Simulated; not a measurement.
## Single-point calculation, with input and output: GaN

The run: single-point calculation of GaN (4 atoms in the cell). Method and program: DFT HSE06, scalar-relativistic, plane waves, PAW, no spin polarisation (unnamed code).

The structure was built on a prototype by a generator; it need not be a known phase.

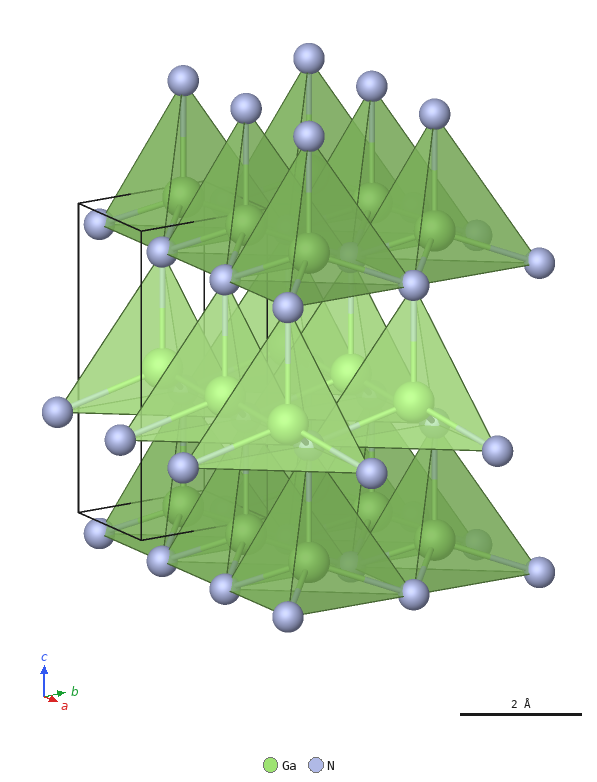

Fig. 1: The input geometry (polyhedral view of the cell of the calculation, repeated 3 × 2 × 1, seen slightly off an axis; polyhedra are completed across the faces of the cell).

The input:
```yaml
crystal:
  lattice:
    - [3.1825751771, 0.0, 0.0]
    - [-1.5912875885, 2.7561909528, 0.0]
    - [0.0, 0.0, 5.1853899139]
  atoms:
    - { symbol: Ga, position: [0.3333333333, 0.6666666667, 0.0016924057] }
    - { symbol: Ga, position: [0.6666666667, 0.3333333333, 0.5016924057] }
    - { symbol: "N", position: [0.3333333333, 0.6666666667, 0.3783075943] }
    - { symbol: "N", position: [0.6666666667, 0.3333333333, 0.8783075943] }
basis:
  ecutwfc: 420
kpoints:
  mp_grid: { grid: [6, 6, 4] }
  band_path:
    path:
      - [0.0, 0.0, 0.0]
      - [0.5, 0.0, 0.0]
      - [0.3333333333, 0.3333333333, 0.0]
      - [0.0, 0.0, 0.5]
      - [0.5, 0.0, 0.5]
      - [0.3333333333, 0.3333333333, 0.5]
    npoints: 1
hamiltonian:
  xc: hse06
scf:
  occupations: { method: fixed }
  n_extra_bands: 5
output:
  eigenvalues: true
```

Run on 2 threads of Intel Xeon @ 2.50GHz (Skylake/Cascade Lake), 64 GiB of memory available, shared host.

Run as:
```bash
dft run input.yaml --threads 2 --pin off --max-ram 5120MiB --backend cpu --events-out ev --progress --plain --runs-dir out
```

Output:
```
scf.n_extra_bands = 5 over 18 filled bands (N_el = 36.0): the run solves 23 bands
Engine: dft, x86_64-unknown-linux-gnu
Pseudopotentials: kind: paw
Pseudopotential: Ga, paw, valence charge 13, recommended cutoff 420 eV (normal), Ga.paw
Pseudopotential: N, paw, valence charge 5, recommended cutoff 420 eV (normal), N.paw
Functional definition: HSE06
  parameter a = 0.25
  parameter omega = 0.11/bohr
  exchange = pbe_x - a*pbe_x_sr(omega) + a*exact_x_sr(omega)
  correlation = pbe_c
davidson cushion auto → on  (no smearing: the cushion is to keep the highest requested band from converging to the state above it; pin scf.eigensolver.cushion to override)
Crystal: 4 atoms, lattice volume = 45.485 Å³
Basis set: ecut = 420 eV, 893 PW (Γ)
Bands: 23, of which v1, the nominal top of the filled ones, is band 18 counted from 1 (17 counted from 0)
Symmetry: 12 space group operations
Space group: P63mc (ITA 186), of the structure as read, at distance tolerance 3.6e-5 Å
k-points: 21 of 144 (time reversal used)
Non-local potential: Ga, projectors of the file, l = 0: 2, l = 1: 2, l = 2: 3, l = 3: 1
Non-local potential: N, projectors of the file, l = 0: 2, l = 1: 2, l = 2: 1
PAW form: soft (Blöchl's): semilocal exchange-correlation on the pseudo side does not see the compensation charge
PAW frozen core: Ga, regenerated for the run's functional, and the local potential with it (the file was generated under x = pbe(κ = 0.804, μ = 0.2195149727645171), c = pbe(β = 0.06672455060314922))
PAW frozen core: N, regenerated for the run's functional, and the local potential with it (the file was generated under x = pbe(κ = 0.804, μ = 0.2195149727645171), c = pbe(β = 0.06672455060314922))
PAW one-centre angular grid: Ga, 590 points (default); XC on 64 Gauss nodes
PAW one-centre angular grid: N, 110 points (default); XC on 64 Gauss nodes
Initial density: superposition of atomic densities (neutral atoms: chi_scale 0, normalization atom), corrected by the library's trained network
Initial wavefunctions: pseudopotential atomic-orbital guess
Functional: x = pbe(κ = 0.804, μ = 0.2195149727645171), c = pbe(β = 0.06672455060314922), warm-up for x = pbe(κ = 0.804, μ = 0.2195149727645171) + 0.25 (exact − pbe) at short range (hse, ω = 0.20786987370883472 Å⁻¹), c = pbe(β = 0.06672455060314922); HSE06 as pw.x's `hse` composes it (authors' and Libxc's form: `xc: wpbeh`)
SCF iter   1: F=—  HF=-8335.812007 eV  |F-HF|=—  |Δ(HF+E_count)|=         —  Δρ=9.23e-4  dr2=2.25e-4  ethr=1.77e-3  ⟨swp⟩=2.0  Hψ=3300  notcnv=0
preconditioner: auto → none  [insulator: Δε(μ)=1.926 eV  Ē_g=17.247 eV  n_scr=22 (ndim 8)  ℏωp=33.0 eV  f_vac=0.009]
SCF iter   2: F=-8335.812359 eV  HF=-8335.812303 eV  |F-HF|=5.66e-5  |Δ(HF+E_count)|=   2.95e-4  Δρ=4.60e-4  dr2=6.08e-5  ethr=6.25e-7  ⟨swp⟩=4.9  Hψ=1872  notcnv=0  defer=1
SCF 1 stopped early in 2 iterations: F = -8335.812359 eV  dr2 = 6.08e-5
  greatest PAW one-centre occupation: 0.995 electrons in one spin orbital (limit 2), on the Ga atom at site 1 (counted from 0), in its partial waves of l = 2
Initial density: handed on by an earlier stage of this run
Initial wavefunctions: those handed on with the density
Functional: x = pbe(κ = 0.804, μ = 0.2195149727645171) + 0.25 (exact − pbe) at short range (hse, ω = 0.20786987370883472 Å⁻¹), c = pbe(β = 0.06672455060314922); HSE06 as pw.x's `hse` composes it (authors' and Libxc's form: `xc: wpbeh`)
Exchange kernel: α = 0.2500, screened, ω = 0.2079 Å⁻¹, Wigner–Seitz truncation, v(0) = 1044.1366 eV·Å³, q-mesh 6×6×4, nearest image of the exchange supercell L = 19.10 Å, pair-density grid 18×18×30, without the augmentation charges, whose exchange is taken in its separable form by FFT convolution over the k-point mesh (sized by the pseudopotential files, 20×20×36 at the most), smooth part of the exact exchange by density-matrix convolution
Frozen-core exchange: fock
SCF iter   1: F=—  HF=-8336.830850 eV  |F-HF|=—  |Δ(HF+E_count)|=         —  Δρ=1.75e-2  dr2=5.49e-2  ethr=1.69e-6  ⟨swp⟩=7.4  Hψ=2610  notcnv=0
preconditioner: auto → none  [insulator: Δε(μ)=3.145 eV  Ē_g=20.378 eV  n_scr=22 (ndim 8)  ℏωp=33.0 eV  f_vac=0.009]
SCF iter   2: F=—  HF=-8336.804319 eV  |F-HF|=—  |Δ(HF+E_count)|=   2.65e-2  Δρ=4.31e-3  dr2=5.68e-3  ethr=1.69e-6  ⟨swp⟩=4.0  Hψ=2037  notcnv=0
SCF iter   3: F=—  HF=-8336.820243 eV  |F-HF|=—  |Δ(HF+E_count)|=   1.59e-2  Δρ=4.35e-3  dr2=3.14e-3  ethr=1.69e-6  ⟨swp⟩=4.0  Hψ=2021  notcnv=0
SCF iter   4: F=—  HF=-8336.819758 eV  |F-HF|=—  |Δ(HF+E_count)|=   4.85e-4  Δρ=1.45e-3  dr2=4.96e-4  ethr=1.69e-6  ⟨swp⟩=3.0  Hψ=1351  notcnv=0
SCF iter   5: F=—  HF=-8336.819761 eV  |F-HF|=—  |Δ(HF+E_count)|=   3.12e-6  Δρ=3.75e-4  dr2=7.98e-5  ethr=8.73e-7  ⟨swp⟩=3.0  Hψ=1248  notcnv=0
SCF iter   6: F=-8336.820020 eV  HF=-8336.820044 eV  |F-HF|=2.38e-5  |Δ(HF+E_count)|=   2.83e-4  Δρ=2.71e-4  dr2=1.39e-5  ethr=1.59e-7  ⟨swp⟩=4.0  Hψ=1678  notcnv=0
SCF 2 stopped early in 6 iterations: F = -8336.820020 eV  dr2 = 1.39e-5
  greatest PAW one-centre occupation: 0.996 electrons in one spin orbital (limit 2), on the Ga atom at site 0 (counted from 0), in its partial waves of l = 2
hybrid outer 1: dexx = +1.796e-2 eV, tail = 1.15e-4 eV
Exchange kernel: α = 0.2500, screened, ω = 0.2079 Å⁻¹, Wigner–Seitz truncation, v(0) = 1044.1366 eV·Å³, q-mesh 6×6×4, nearest image of the exchange supercell L = 19.10 Å, pair-density grid 18×18×30, without the augmentation charges, whose exchange is taken in its separable form by FFT convolution over the k-point mesh (sized by the pseudopotential files, 20×20×36 at the most), smooth part of the exact exchange by density-matrix convolution
Frozen-core exchange: fock
SCF iter   1: F=—  HF=-8336.819451 eV  |F-HF|=—  |Δ(HF+E_count)|=         —  Δρ=1.05e-4  dr2=5.87e-6  ethr=1.60e-6  ⟨swp⟩=3.0  Hψ=1146  notcnv=0
preconditioner: auto → none  [insulator: Δε(μ)=3.196 eV  Ē_g=20.214 eV  n_scr=22 (ndim 8)  ℏωp=33.0 eV  f_vac=0.012]
iter 2 solved again at ethr=1.16e-10 eV; its pass at ethr=1.53e-8 eV (dr2=4.18e-8 eV) is discarded
SCF iter   2: F=—  HF=-8336.819453 eV  |F-HF|=—  |Δ(HF+E_count)|=   2.50e-6  Δρ=1.54e-5  dr2=2.56e-7  ethr=1.16e-10  ⟨swp⟩=2.7  Hψ=2989  notcnv=0
SCF iter   3: F=—  HF=-8336.819456 eV  |F-HF|=—  |Δ(HF+E_count)|=   2.38e-6  Δρ=2.81e-5  dr2=2.64e-7  ethr=1.16e-10  ⟨swp⟩=4.7  Hψ=2037  notcnv=0
SCF iter   4: F=—  HF=-8336.819455 eV  |F-HF|=—  |Δ(HF+E_count)|=   3.48e-8  Δρ=5.99e-6  dr2=1.23e-8  ethr=1.16e-10  ⟨swp⟩=4.0  Hψ=1726  notcnv=0
SCF iter   5: F=-8336.819455 eV  HF=-8336.819455 eV  |F-HF|=7.85e-9  |Δ(HF+E_count)|=   1.50e-8  Δρ=1.70e-6  dr2=6.38e-9  ethr=2.04e-11  ⟨swp⟩=3.3  Hψ=1550  notcnv=0
SCF 3 converged in 5 iterations: F = -8336.819455 eV  dr2 = 6.38e-9
```

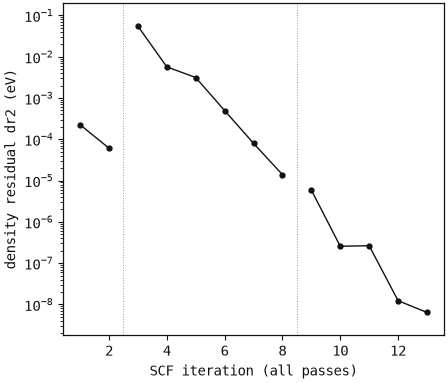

Fig. 2: Convergence of the self-consistent field: density residual dr2 against the SCF iteration. The run starts with a semilocal functional; after that each stretch between dotted lines is one SCF of the hybrid functional between two exact rebuilds of the exchange operator by the outer loop. Early passes are stopped at a loose threshold. The passes take 2, 6 and 5 iterations.

```
hybrid outer 2: dexx = +2.261e-6 eV, tail = 6.46e-8 eV, Δε = 7.75e-3 eV (about 2.33e-4 eV left of the loop's levels)
the search or the solves at the SCF's close seem to have found levels that the self-consistency loop had missed (the run counts 1). By its estimate they hold under 1e-12 electrons; where the run keeps them, the occupations were computed again with them
NSCF: frozen V_eff on 6 k-points
hybrid SCF converged: 2 outer / 11 inner (+2 warm-up), last move |dexx| = 2.26e-6 eV, tail = 6.46e-8 eV
Stability not checked: this state was not tested for a lower state beside it, because the functional holds exact exchange (a hybrid, or Hartree-Fock), whose exchange loop this test does not read (fock_operator; see scf.lower_state_search)
Free energy (F): -8336.819455 eV
Frozen-core exchange: fock
Harris-Foulkes:  -8336.819455 eV  (|F-HF|=7.85e-9)
Internal energy: -8336.819455 eV  (E = F + TS)
E sigma→0 (E₀):  -8336.819455 eV
Fermi energy:    8.932444 eV
--- Per-component energies (eV) ---
  E_band       = -90.169840
  E_kinetic    = 493.885486
  E_local      = -3904.259348  (includes V_loc(G=0)·N_el)
  E_nonlocal   = 949.741735
  E_hartree    = 1804.762991
  E_xc         = -207.236509
  E_vxc        = -214.433248  (∫ρ·V_xc dr)
  E_exx        = -124.058667  (= α·E_x^exact, valence–valence)
  E_paw        = -4171.665139  (= ΣΔE_a)
  E_vpaw       = -776.511945  (= ΣTr[D̂ρ^β])
  E_aug_tail   = 0.000118  (compensation charges beyond the density's cutoff)
  E_ewald      = -3178.170321
  E_core_change = 0.180199  (= ΣΔE_core)
  E_smearing   = -0.000000  (= −TS)
  E_closure    = -0.000000  (closes the sum)
  Σ components = -8336.819455   (vs F -8336.819455, Δ=0.00e0)
--- Band table (eV; the first three rows and the last of 21) ---
  k-point 0: bands = ["-8.5865", "-8.0136", "-6.7563", "-6.7397", "-6.7397", "-6.6799", "-6.6799", "-6.4857", "-6.4857", "-6.3968", "-6.3968", "-4.6969", "1.3464", "7.8119", "7.8119", "8.8970", "8.9324", "8.9324", "12.1290", "14.6512", "19.9050", "20.4361", "20.4361"]
  k-point 1: bands = ["-8.4307", "-8.0308", "-6.7355", "-6.7355", "-6.6930", "-6.6930", "-6.6611", "-6.4686", "-6.4686", "-6.4060", "-6.4060", "-5.2998", "2.4481", "7.3619", "7.9681", "7.9681", "8.7606", "8.7606", "13.3339", "14.7633", "19.4519", "20.0901", "20.5135"]
  k-point 2: bands = ["-8.1534", "-8.1534", "-6.7185", "-6.7185", "-6.7185", "-6.7185", "-6.4334", "-6.4334", "-6.4334", "-6.4334", "-6.2099", "-6.2099", "4.8077", "4.8077", "8.3570", "8.3570", "8.3570", "8.3570", "14.6175", "14.6175", "19.0233", "19.0233", "20.9593"]
  k-point 20: bands = ["-7.8988", "-7.8988", "-6.6181", "-6.6181", "-6.6063", "-6.6063", "-6.4702", "-6.4702", "-6.4496", "-6.4496", "-4.1720", "-4.1720", "2.3505", "2.3505", "4.4069", "4.4069", "7.3461", "7.3461", "16.8315", "16.8315", "17.6480", "17.6480", "19.8800"]
```

Key numbers:

```tsv
quantity	value
outcome	converged
space group (tolerance 0.01 Å)	P6₃mc (186)
electrons treated	36
free energy	−8336.8195 eV
Fermi energy	8.932 eV
gap on the k-point mesh	3.20 eV
gap on the band path	3.20 eV
wall time	61 s (CPU time 1.9 min)
peak memory	1.4 GiB
```
